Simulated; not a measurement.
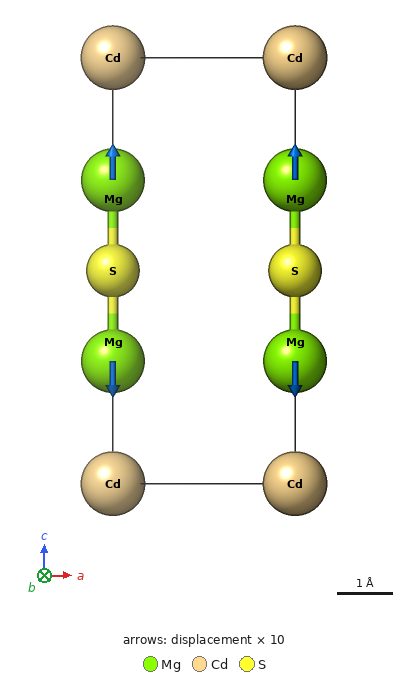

This is a relaxation of a crystal of Mg2CdS (a generated structure, set up in P6/mmm) (coarse preliminary run). The starting structure is drawn; blue arrows show the displacements (the part carried along by the change of the cell is left out), 10 times their true length.

Style: ball-and-stick. Shown: the cell of the calculation, along the b axis.

Level of theory: DFT PBE, scalar-relativistic, plane waves, PAW.

The input:
```yaml
crystal:
  lattice:
    - [3.85651447, 0.0, 0.0]
    - [-1.92825724, 3.33983951, 0.0]
    - [0.0, 0.0, 7.81290145]
  atoms:
    - { symbol: Mg, position: [0.0, 0.0, 0.28771925] }
    - { symbol: Mg, position: [0.0, 0.0, 0.71228075] }
    - { symbol: Cd, position: [0.0, 0.0, 0.0] }
    - { symbol: S, position: [0.0, 0.0, 0.5] }
basis:
  ecutwfc: 420
kpoints:
  mp_grid: { grid: [6, 6, 2] }
hamiltonian:
  xc: pbe
scf:
  occupations: { method: gaussian, width: 0.1 }
  lower_state_search: "off"
output:
  forces: true
  stress: true
  eigenvalues: true
relax:
  adjacent_minimum: "off"
  f_tol: 0.04
  max_steps: 70
  cell: { stress_tol: 0.4 }
```

Launched with:
```bash
dft run input.yaml --threads 1 --pin off --max-ram 2560MiB --backend cpu --events-out ev --progress --plain --runs-dir out
```

Atoms of which element are displaced furthest, and by how much?

Magnesium: up to 0.068 Å, against 0.000 Å for sulfur.

What happened in the run?

The largest moves relative to the cell, 0.068 Å, are those of Mg1 and Mg2. Mg2 goes along +c. S and Cd stay in place. The drawn cell changes as follows: a = b 3.857 → 3.138 Å (−18.6 %), c 7.813 → 11.192 Å (+43.3 %); the volume changes by −5.2 %. Among the contacts that change: Mg1–Cd3 2.248 → 3.152 Å, Mg1–S4 1.659 → 2.444 Å. The space group stays P6/mmm (No. 191). Over 16 accepted moves (19 points after the start) the energy falls by 10.964 eV per cell of the calculation. The largest force component goes from 19 to 0.037 eV/Å. The pressure goes from 48.70 to −0.16 GPa. The line search rejected the trial step at point 16 of the run, counted from 0. The SCF was repeated twice at an unchanged geometry on a basis and grid sized afresh for the cell, which shifted the energy by 0.101 eV per cell of the calculation at most. The run took 57 s on 1 thread of Arm Neoverse V1, with other jobs on the host, peak memory 0.36 GiB.

Limits of the set-up: the k-point mesh may be coarse for a cell with partly filled bands; without a dispersion correction the spacing of layers or molecules that only dispersion holds together is unreliable.
